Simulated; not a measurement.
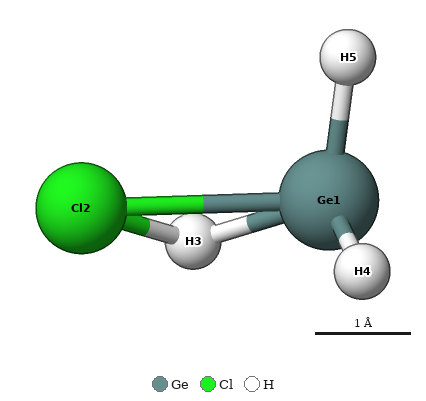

**Figure 1.** The starting structure (ball-and-stick view, seen at a tilt; atoms are numbered from 1 in the order of the input). Sticks mark near contacts. Bond lengths as drawn: Cl–Ge 2.61 Å, Cl–H 1.59 Å and Ge–H 1.56 to 1.70 Å.

**Molecular dynamics of GeH3Cl (part 1 of 4)**

The run: molecular dynamics of GeH3Cl. Method and program: RKS B3LYP-D4/def2-SVP.

It belongs to a series of runs on one base structure; here: dynamics from the highest image of the converged band. Figures and captions count atoms from 1; the log counts them from 0 in places.

The input:
```yaml
crystal:
  periodic: [false, false, false]
  atoms:
    - { symbol: Ge, position_ang: [0.203328, 0.0, -0.490296] }
    - { symbol: Cl, position_ang: [1.258129, 0.0, 1.90083] }
    - { symbol: H, position_ang: [1.667943, 0.0, 0.363747] }
    - { symbol: H, position_ang: [-0.749149, 1.224713, -0.31019] }
    - { symbol: H, position_ang: [-0.74915, -1.224713, -0.31019] }
basis:
  gaussian: { orbitals: def2-SVP }
hamiltonian:
  xc: b3lyp
  dispersion: d4
md:
  timestep: 0.5
  n_steps: 200
  ensemble: nve
  temperature: 300.0
  initial_velocities: maxwell_boltzmann
  seed: 11671
```

Run on 1 thread of Arm Neoverse V1, 24 GiB of memory available, shared host.

Command:
```bash
dft run input.yaml --threads 1 --pin off --max-ram 2048MiB --backend cpu --events-out ev --progress --plain --runs-dir out
```

Output:
```
Engine: dft, aarch64-unknown-linux-gnu
Functional definition: B3LYP
  parameter a0 = 0.2
  parameter ax = 0.72
  parameter ac = 0.81
  exchange = (1 - a0 - ax)*slater_x + ax*b88_x + a0*exact_x
  correlation = (1 - ac)*vwn_rpa_c + ac*lyp_c
680 factors; integrals over basis functions are off by at most 3.0e-4 eV
mean field evaluation 1: about -69078.3554 eV, gradient 1.7e1 eV
mean field evaluation 2: about -69077.8361 eV, gradient 2.2e1 eV
mean field evaluation 4: about -69078.8877 eV, gradient 1.1e0 eV
mean field evaluation 8: about -69078.8946 eV, gradient 7.1e-3 eV
mean field evaluation 16: about -69078.8946 eV, gradient 2.9e-5 eV
mean field -69078.89459101 eV, -2538.6025528632 hartree, gradient 2.9e-5 eV, S^2 0.000000; 0 other end points of the search recorded, 0 dependent functions left out
the calculation of the forces begins
reference -69078.89480056 eV, -2538.6025605638 hartree; 26, 26 occupied and 39, 39 virtual orbitals, 680 factors
md step     0: t =     0.00 fs  T =   300.0 K  F+E_penalty+E_count = -69079.01950814 eV  E_kin = 0.116334 eV  conserved = -69078.90317414 eV  (26 SCF iters)
these checks for a lower state are left out or cut short: starts, cluster_reference, orbital_swaps, neighbouring_geometries, increment
680 factors; integrals over basis functions are off by at most 3.0e-4 eV
mean field -69078.89342842 eV, -2538.6025101389 hartree, gradient 9.9e-6 eV, S^2 0.000000; 0 other end points of the search recorded, 0 dependent functions left out
the calculation of the forces begins
reference -69078.89363773 eV, -2538.6025178308 hartree; 26, 26 occupied and 39, 39 virtual orbitals, 680 factors
md step     1: t =     0.50 fs  T =   297.3 K  F+E_penalty+E_count = -69079.01846463 eV  E_kin = 0.115296 eV  conserved = -69078.90316909 eV  (24 SCF iters)
[... from here on the SCF iterations and repeated set-up lines of each step are left out, up to the last step ...]
md step     2: t =     1.00 fs  T =   289.9 K  F+E_penalty+E_count = -69079.01557538 eV  E_kin = 0.112428 eV  conserved = -69078.90314706 eV  (24 SCF iters)
md step     3: t =     1.50 fs  T =   278.8 K  F+E_penalty+E_count = -69079.01120411 eV  E_kin = 0.108094 eV  conserved = -69078.90310994 eV  (24 SCF iters)
md step     4: t =     2.00 fs  T =   265.3 K  F+E_penalty+E_count = -69079.00594811 eV  E_kin = 0.102885 eV  conserved = -69078.90306313 eV  (24 SCF iters)
md step     5: t =     2.50 fs  T =   251.5 K  F+E_penalty+E_count = -69079.00055255 eV  E_kin = 0.097538 eV  conserved = -69078.90301460 eV  (24 SCF iters)
md step     6: t =     3.00 fs  T =   239.3 K  F+E_penalty+E_count = -69078.99578422 eV  E_kin = 0.092811 eV  conserved = -69078.90297367 eV  (24 SCF iters)
md step     7: t =     3.50 fs  T =   230.4 K  F+E_penalty+E_count = -69078.99228727 eV  E_kin = 0.089339 eV  conserved = -69078.90294871 eV  (23 SCF iters)
md step     8: t =     4.00 fs  T =   225.7 K  F+E_penalty+E_count = -69078.99045475 eV  E_kin = 0.087510 eV  conserved = -69078.90294471 eV  (23 SCF iters)
md step     9: t =     4.50 fs  T =   225.4 K  F+E_penalty+E_count = -69078.99035014 eV  E_kin = 0.087388 eV  conserved = -69078.90296234 eV  (23 SCF iters)
md step    10: t =     5.00 fs  T =   228.7 K  F+E_penalty+E_count = -69078.99169902 eV  E_kin = 0.088702 eV  conserved = -69078.90299719 eV  (23 SCF iters)
md step    11: t =     5.50 fs  T =   234.4 K  F+E_penalty+E_count = -69078.99395455 eV  E_kin = 0.090913 eV  conserved = -69078.90304153 eV  (23 SCF iters)
md step    12: t =     6.00 fs  T =   240.7 K  F+E_penalty+E_count = -69078.99641651 eV  E_kin = 0.093330 eV  conserved = -69078.90308632 eV  (23 SCF iters)
md step    13: t =     6.50 fs  T =   245.6 K  F+E_penalty+E_count = -69078.99837181 eV  E_kin = 0.095248 eV  conserved = -69078.90312334 eV  (24 SCF iters)
md step    14: t =     7.00 fs  T =   247.8 K  F+E_penalty+E_count = -69078.99922328 eV  E_kin = 0.096076 eV  conserved = -69078.90314688 eV  (24 SCF iters)
md step    15: t =     7.50 fs  T =   246.1 K  F+E_penalty+E_count = -69078.99858102 eV  E_kin = 0.095426 eV  conserved = -69078.90315455 eV  (24 SCF iters)
md step    16: t =     8.00 fs  T =   240.2 K  F+E_penalty+E_count = -69078.99630440 eV  E_kin = 0.093158 eV  conserved = -69078.90314654 eV  (24 SCF iters)
md step    17: t =     8.50 fs  T =   230.5 K  F+E_penalty+E_count = -69078.99249890 eV  E_kin = 0.089373 eV  conserved = -69078.90312572 eV  (23 SCF iters)
md step    18: t =     9.00 fs  T =   217.6 K  F+E_penalty+E_count = -69078.98747536 eV  E_kin = 0.084379 eV  conserved = -69078.90309612 eV  (23 SCF iters)
md step    19: t =     9.50 fs  T =   202.8 K  F+E_penalty+E_count = -69078.98168828 eV  E_kin = 0.078626 eV  conserved = -69078.90306217 eV  (23 SCF iters)
md step    20: t =    10.00 fs  T =   187.3 K  F+E_penalty+E_count = -69078.97566628 eV  E_kin = 0.072637 eV  conserved = -69078.90302893 eV  (23 SCF iters)
md step    21: t =    10.50 fs  T =   172.6 K  F+E_penalty+E_count = -69078.96994093 eV  E_kin = 0.066942 eV  conserved = -69078.90299872 eV  (23 SCF iters)
md step    22: t =    11.00 fs  T =   159.9 K  F+E_penalty+E_count = -69078.96499102 eV  E_kin = 0.062016 eV  conserved = -69078.90297513 eV  (25 SCF iters)
md step    23: t =    11.50 fs  T =   150.2 K  F+E_penalty+E_count = -69078.96119207 eV  E_kin = 0.058232 eV  conserved = -69078.90296029 eV  (23 SCF iters)
md step    24: t =    12.00 fs  T =   144.0 K  F+E_penalty+E_count = -69078.95878266 eV  E_kin = 0.055827 eV  conserved = -69078.90295522 eV  (23 SCF iters)
md step    25: t =    12.50 fs  T =   141.5 K  F+E_penalty+E_count = -69078.95784505 eV  E_kin = 0.054885 eV  conserved = -69078.90296052 eV  (23 SCF iters)
md step    26: t =    13.00 fs  T =   142.7 K  F+E_penalty+E_count = -69078.95829806 eV  E_kin = 0.055323 eV  conserved = -69078.90297544 eV  (23 SCF iters)
md step    27: t =    13.50 fs  T =   146.8 K  F+E_penalty+E_count = -69078.95990568 eV  E_kin = 0.056907 eV  conserved = -69078.90299883 eV  (23 SCF iters)
md step    28: t =    14.00 fs  T =   152.8 K  F+E_penalty+E_count = -69078.96229812 eV  E_kin = 0.059269 eV  conserved = -69078.90302873 eV  (24 SCF iters)
md step    29: t =    14.50 fs  T =   159.7 K  F+E_penalty+E_count = -69078.96500538 eV  E_kin = 0.061944 eV  conserved = -69078.90306111 eV  (24 SCF iters)
md step    30: t =    15.00 fs  T =   166.1 K  F+E_penalty+E_count = -69078.96750952 eV  E_kin = 0.064415 eV  conserved = -69078.90309407 eV  (24 SCF iters)
md step    31: t =    15.50 fs  T =   170.7 K  F+E_penalty+E_count = -69078.96929827 eV  E_kin = 0.066176 eV  conserved = -69078.90312260 eV  (24 SCF iters)
md step    32: t =    16.00 fs  T =   172.2 K  F+E_penalty+E_count = -69078.96993492 eV  E_kin = 0.066792 eV  conserved = -69078.90314243 eV  (24 SCF iters)
md step    33: t =    16.50 fs  T =   170.1 K  F+E_penalty+E_count = -69078.96912488 eV  E_kin = 0.065975 eV  conserved = -69078.90314978 eV  (24 SCF iters)
md step    34: t =    17.00 fs  T =   164.1 K  F+E_penalty+E_count = -69078.96677383 eV  E_kin = 0.063632 eV  conserved = -69078.90314194 eV  (24 SCF iters)
md step    35: t =    17.50 fs  T =   154.5 K  F+E_penalty+E_count = -69078.96302573 eV  E_kin = 0.059907 eV  conserved = -69078.90311894 eV  (24 SCF iters)
md step    36: t =    18.00 fs  T =   142.3 K  F+E_penalty+E_count = -69078.95826459 eV  E_kin = 0.055182 eV  conserved = -69078.90308289 eV  (24 SCF iters)
md step    37: t =    18.50 fs  T =   129.0 K  F+E_penalty+E_count = -69078.95307538 eV  E_kin = 0.050036 eV  conserved = -69078.90303914 eV  (24 SCF iters)
md step    38: t =    19.00 fs  T =   116.5 K  F+E_penalty+E_count = -69078.94815901 eV  E_kin = 0.045164 eV  conserved = -69078.90299522 eV  (24 SCF iters)
md step    39: t =    19.50 fs  T =   106.4 K  F+E_penalty+E_count = -69078.94421423 eV  E_kin = 0.041254 eV  conserved = -69078.90295980 eV  (24 SCF iters)
md step    40: t =    20.00 fs  T =   100.2 K  F+E_penalty+E_count = -69078.94180616 eV  E_kin = 0.038867 eV  conserved = -69078.90293947 eV  (24 SCF iters)
md step    41: t =    20.50 fs  T =    98.8 K  F+E_penalty+E_count = -69078.94125674 eV  E_kin = 0.038318 eV  conserved = -69078.90293870 eV  (24 SCF iters)
md step    42: t =    21.00 fs  T =   102.2 K  F+E_penalty+E_count = -69078.94257902 eV  E_kin = 0.039622 eV  conserved = -69078.90295748 eV  (24 SCF iters)
md step    43: t =    21.50 fs  T =   109.6 K  F+E_penalty+E_count = -69078.94547756 eV  E_kin = 0.042486 eV  conserved = -69078.90299160 eV  (23 SCF iters)
md step    44: t =    22.00 fs  T =   119.6 K  F+E_penalty+E_count = -69078.94941256 eV  E_kin = 0.046379 eV  conserved = -69078.90303392 eV  (26 SCF iters)
md step    45: t =    22.50 fs  T =   130.6 K  F+E_penalty+E_count = -69078.95371008 eV  E_kin = 0.050634 eV  conserved = -69078.90307622 eV  (23 SCF iters)
md step    46: t =    23.00 fs  T =   140.7 K  F+E_penalty+E_count = -69078.95768954 eV  E_kin = 0.054579 eV  conserved = -69078.90311084 eV  (23 SCF iters)
md step    47: t =    23.50 fs  T =   148.7 K  F+E_penalty+E_count = -69078.96078067 eV  E_kin = 0.057647 eV  conserved = -69078.90313337 eV  (25 SCF iters)
md step    48: t =    24.00 fs  T =   153.3 K  F+E_penalty+E_count = -69078.96260363 eV  E_kin = 0.059463 eV  conserved = -69078.90314096 eV  (25 SCF iters)
md step    49: t =    24.50 fs  T =   154.4 K  F+E_penalty+E_count = -69078.96300991 eV  E_kin = 0.059876 eV  conserved = -69078.90313413 eV  (25 SCF iters)
md step    50: t =    25.00 fs  T =   152.1 K  F+E_penalty+E_count = -69078.96207876 eV  E_kin = 0.058963 eV  conserved = -69078.90311528 eV  (25 SCF iters)
md step    51: t =    25.50 fs  T =   147.0 K  F+E_penalty+E_count = -69078.96008222 eV  E_kin = 0.056994 eV  conserved = -69078.90308785 eV  (25 SCF iters)
md step    52: t =    26.00 fs  T =   140.2 K  F+E_penalty+E_count = -69078.95743149 eV  E_kin = 0.054375 eV  conserved = -69078.90305677 eV  (25 SCF iters)
md step    53: t =    26.50 fs  T =   133.0 K  F+E_penalty+E_count = -69078.95461109 eV  E_kin = 0.051587 eV  conserved = -69078.90302456 eV  (25 SCF iters)
md step    54: t =    27.00 fs  T =   126.7 K  F+E_penalty+E_count = -69078.95212217 eV  E_kin = 0.049127 eV  conserved = -69078.90299506 eV  (23 SCF iters)
md step    55: t =    27.50 fs  T =   122.4 K  F+E_penalty+E_count = -69078.95042681 eV  E_kin = 0.047456 eV  conserved = -69078.90297097 eV  (23 SCF iters)
md step    56: t =    28.00 fs  T =   121.1 K  F+E_penalty+E_count = -69078.94990608 eV  E_kin = 0.046952 eV  conserved = -69078.90295381 eV  (23 SCF iters)
md step    57: t =    28.50 fs  T =   123.5 K  F+E_penalty+E_count = -69078.95083087 eV  E_kin = 0.047886 eV  conserved = -69078.90294478 eV  (23 SCF iters)
md step    58: t =    29.00 fs  T =   130.0 K  F+E_penalty+E_count = -69078.95334330 eV  E_kin = 0.050399 eV  conserved = -69078.90294425 eV  (23 SCF iters)
md step    59: t =    29.50 fs  T =   140.5 K  F+E_penalty+E_count = -69078.95745008 eV  E_kin = 0.054498 eV  conserved = -69078.90295197 eV  (23 SCF iters)
md step    60: t =    30.00 fs  T =   154.9 K  F+E_penalty+E_count = -69078.96302620 eV  E_kin = 0.060059 eV  conserved = -69078.90296712 eV  (23 SCF iters)
md step    61: t =    30.50 fs  T =   172.4 K  F+E_penalty+E_count = -69078.96982828 eV  E_kin = 0.066840 eV  conserved = -69078.90298835 eV  (25 SCF iters)
md step    62: t =    31.00 fs  T =   192.1 K  F+E_penalty+E_count = -69078.97751693 eV  E_kin = 0.074503 eV  conserved = -69078.90301356 eV  (25 SCF iters)
md step    63: t =    31.50 fs  T =   213.1 K  F+E_penalty+E_count = -69078.98568889 eV  E_kin = 0.082648 eV  conserved = -69078.90304078 eV  (25 SCF iters)
md step    64: t =    32.00 fs  T =   234.3 K  F+E_penalty+E_count = -69078.99391478 eV  E_kin = 0.090848 eV  conserved = -69078.90306678 eV  (25 SCF iters)
md step    65: t =    32.50 fs  T =   254.5 K  F+E_penalty+E_count = -69079.00178574 eV  E_kin = 0.098698 eV  conserved = -69078.90308820 eV  (25 SCF iters)
md step    66: t =    33.00 fs  T =   273.0 K  F+E_penalty+E_count = -69079.00896449 eV  E_kin = 0.105862 eV  conserved = -69078.90310291 eV  (26 SCF iters)
md step    67: t =    33.50 fs  T =   289.1 K  F+E_penalty+E_count = -69079.01523175 eV  E_kin = 0.112124 eV  conserved = -69078.90310767 eV  (28 SCF iters)
md step    68: t =    34.00 fs  T =   302.8 K  F+E_penalty+E_count = -69079.02052984 eV  E_kin = 0.117429 eV  conserved = -69078.90310062 eV  (28 SCF iters)
md step    69: t =    34.50 fs  T =   314.4 K  F+E_penalty+E_count = -69079.02498877 eV  E_kin = 0.121907 eV  conserved = -69078.90308164 eV  (28 SCF iters)
md step    70: t =    35.00 fs  T =   324.6 K  F+E_penalty+E_count = -69079.02892744 eV  E_kin = 0.125875 eV  conserved = -69078.90305235 eV  (27 SCF iters)
md step    71: t =    35.50 fs  T =   334.7 K  F+E_penalty+E_count = -69079.03282471 eV  E_kin = 0.129808 eV  conserved = -69078.90301665 eV  (27 SCF iters)
md step    72: t =    36.00 fs  T =   346.3 K  F+E_penalty+E_count = -69079.03725756 eV  E_kin = 0.134277 eV  conserved = -69078.90298041 eV  (27 SCF iters)
md step    73: t =    36.50 fs  T =   360.7 K  F+E_penalty+E_count = -69079.04281219 eV  E_kin = 0.139862 eV  conserved = -69078.90294977 eV  (27 SCF iters, 3 dispersion substeps)
md step    74: t =    37.00 fs  T =   379.2 K  F+E_penalty+E_count = -69079.04998592 eV  E_kin = 0.147055 eV  conserved = -69078.90293123 eV  (27 SCF iters, 3 dispersion substeps)
md step    75: t =    37.50 fs  T =   402.7 K  F+E_penalty+E_count = -69079.05909346 eV  E_kin = 0.156166 eV  conserved = -69078.90292754 eV  (27 SCF iters, 3 dispersion substeps)
md step    76: t =    38.00 fs  T =   431.4 K  F+E_penalty+E_count = -69079.07020925 eV  E_kin = 0.167269 eV  conserved = -69078.90294033 eV  (26 SCF iters, 3 dispersion substeps)
md step    77: t =    38.50 fs  T =   464.6 K  F+E_penalty+E_count = -69079.08314835 eV  E_kin = 0.180181 eV  conserved = -69078.90296753 eV  (26 SCF iters, 3 dispersion substeps)
md step    78: t =    39.00 fs  T =   501.6 K  F+E_penalty+E_count = -69079.09749767 eV  E_kin = 0.194494 eV  conserved = -69078.90300384 eV  (26 SCF iters, 3 dispersion substeps)
md step    79: t =    39.50 fs  T =   540.6 K  F+E_penalty+E_count = -69079.11268992 eV  E_kin = 0.209645 eV  conserved = -69078.90304464 eV  (26 SCF iters, 3 dispersion substeps)
md step    80: t =    40.00 fs  T =   580.3 K  F+E_penalty+E_count = -69079.12809294 eV  E_kin = 0.225010 eV  conserved = -69078.90308282 eV  (27 SCF iters, 3 dispersion substeps)
md step    81: t =    40.50 fs  T =   618.9 K  F+E_penalty+E_count = -69079.14310878 eV  E_kin = 0.239995 eV  conserved = -69078.90311357 eV  (26 SCF iters, 3 dispersion substeps)
md step    82: t =    41.00 fs  T =   655.3 K  F+E_penalty+E_count = -69079.15725139 eV  E_kin = 0.254118 eV  conserved = -69078.90313367 eV  (28 SCF iters, 3 dispersion substeps)
md step    83: t =    41.50 fs  T =   688.7 K  F+E_penalty+E_count = -69079.17019794 eV  E_kin = 0.267056 eV  conserved = -69078.90314214 eV  (28 SCF iters, 3 dispersion substeps)
md step    84: t =    42.00 fs  T =   718.6 K  F+E_penalty+E_count = -69079.18180781 eV  E_kin = 0.278667 eV  conserved = -69078.90314041 eV  (28 SCF iters, 3 dispersion substeps)
md step    85: t =    42.50 fs  T =   745.2 K  F+E_penalty+E_count = -69079.19210965 eV  E_kin = 0.288980 eV  conserved = -69078.90312953 eV  (28 SCF iters, 3 dispersion substeps)
md step    86: t =    43.00 fs  T =   768.9 K  F+E_penalty+E_count = -69079.20127181 eV  E_kin = 0.298159 eV  conserved = -69078.90311314 eV  (26 SCF iters, 3 dispersion substeps)
md step    87: t =    43.50 fs  T =   790.3 K  F+E_penalty+E_count = -69079.20955372 eV  E_kin = 0.306459 eV  conserved = -69078.90309465 eV  (28 SCF iters, 3 dispersion substeps)
md step    88: t =    44.00 fs  T =   810.2 K  F+E_penalty+E_count = -69079.21725571 eV  E_kin = 0.314179 eV  conserved = -69078.90307686 eV  (28 SCF iters, 3 dispersion substeps)
md step    89: t =    44.50 fs  T =   829.4 K  F+E_penalty+E_count = -69079.22467309 eV  E_kin = 0.321611 eV  conserved = -69078.90306222 eV  (28 SCF iters, 3 dispersion substeps)
md step    90: t =    45.00 fs  T =   848.4 K  F+E_penalty+E_count = -69079.23205835 eV  E_kin = 0.329006 eV  conserved = -69078.90305237 eV  (28 SCF iters, 3 dispersion substeps)
md step    91: t =    45.50 fs  T =   867.9 K  F+E_penalty+E_count = -69079.23959620 eV  E_kin = 0.336548 eV  conserved = -69078.90304817 eV  (28 SCF iters, 3 dispersion substeps)
md step    92: t =    46.00 fs  T =   888.0 K  F+E_penalty+E_count = -69079.24739023 eV  E_kin = 0.344341 eV  conserved = -69078.90304935 eV  (27 SCF iters, 3 dispersion substeps)
md step    93: t =    46.50 fs  T =   908.8 K  F+E_penalty+E_count = -69079.25546086 eV  E_kin = 0.352405 eV  conserved = -69078.90305582 eV  (27 SCF iters, 3 dispersion substeps)
md step    94: t =    47.00 fs  T =   930.1 K  F+E_penalty+E_count = -69079.26374811 eV  E_kin = 0.360681 eV  conserved = -69078.90306695 eV  (27 SCF iters, 3 dispersion substeps)
md step    95: t =    47.50 fs  T =   951.7 K  F+E_penalty+E_count = -69079.27211884 eV  E_kin = 0.369037 eV  conserved = -69078.90308195 eV  (26 SCF iters, 3 dispersion substeps)
md step    96: t =    48.00 fs  T =   972.9 K  F+E_penalty+E_count = -69079.28037570 eV  E_kin = 0.377276 eV  conserved = -69078.90309982 eV  (27 SCF iters, 3 dispersion substeps)
md step    97: t =    48.50 fs  T =   993.2 K  F+E_penalty+E_count = -69079.28826853 eV  E_kin = 0.385148 eV  conserved = -69078.90312020 eV  (27 SCF iters, 3 dispersion substeps)
md step    98: t =    49.00 fs  T =  1011.8 K  F+E_penalty+E_count = -69079.29550593 eV  E_kin = 0.392364 eV  conserved = -69078.90314147 eV  (27 SCF iters, 3 dispersion substeps)
md step    99: t =    49.50 fs  T =  1027.9 K  F+E_penalty+E_count = -69079.30177464 eV  E_kin = 0.398613 eV  conserved = -69078.90316209 eV  (27 SCF iters, 3 dispersion substeps)
md step   100: t =    50.00 fs  T =  1040.8 K  F+E_penalty+E_count = -69079.30676395 eV  E_kin = 0.403584 eV  conserved = -69078.90318012 eV  (27 SCF iters, 3 dispersion substeps)
md step   101: t =    50.50 fs  T =  1049.6 K  F+E_penalty+E_count = -69079.31019738 eV  E_kin = 0.407004 eV  conserved = -69078.90319295 eV  (27 SCF iters, 3 dispersion substeps)
md step   102: t =    51.00 fs  T =  1053.9 K  F+E_penalty+E_count = -69079.31187074 eV  E_kin = 0.408672 eV  conserved = -69078.90319828 eV  (27 SCF iters, 3 dispersion substeps)
md step   103: t =    51.50 fs  T =  1053.4 K  F+E_penalty+E_count = -69079.31169027 eV  E_kin = 0.408496 eV  conserved = -69078.90319395 eV  (27 SCF iters, 3 dispersion substeps)
md step   104: t =    52.00 fs  T =  1048.3 K  F+E_penalty+E_count = -69079.30970557 eV  E_kin = 0.406527 eV  conserved = -69078.90317877 eV  (27 SCF iters, 3 dispersion substeps)
md step   105: t =    52.50 fs  T =  1039.2 K  F+E_penalty+E_count = -69079.30612783 eV  E_kin = 0.402975 eV  conserved = -69078.90315308 eV  (27 SCF iters, 3 dispersion substeps)
md step   106: t =    53.00 fs  T =  1026.9 K  F+E_penalty+E_count = -69079.30132533 eV  E_kin = 0.398206 eV  conserved = -69078.90311911 eV  (25 SCF iters, 3 dispersion substeps)
md step   107: t =    53.50 fs  T =  1012.7 K  F+E_penalty+E_count = -69079.29578977 eV  E_kin = 0.392709 eV  conserved = -69078.90308085 eV  (27 SCF iters, 3 dispersion substeps)
```

Run time: the B3LYP-D4/def2-SVP dynamics run behind this (5 atoms in its input) needed 6.3 min of wall time on one thread of Arm Neoverse V1. The machine was shared with other jobs. The program was a development build.
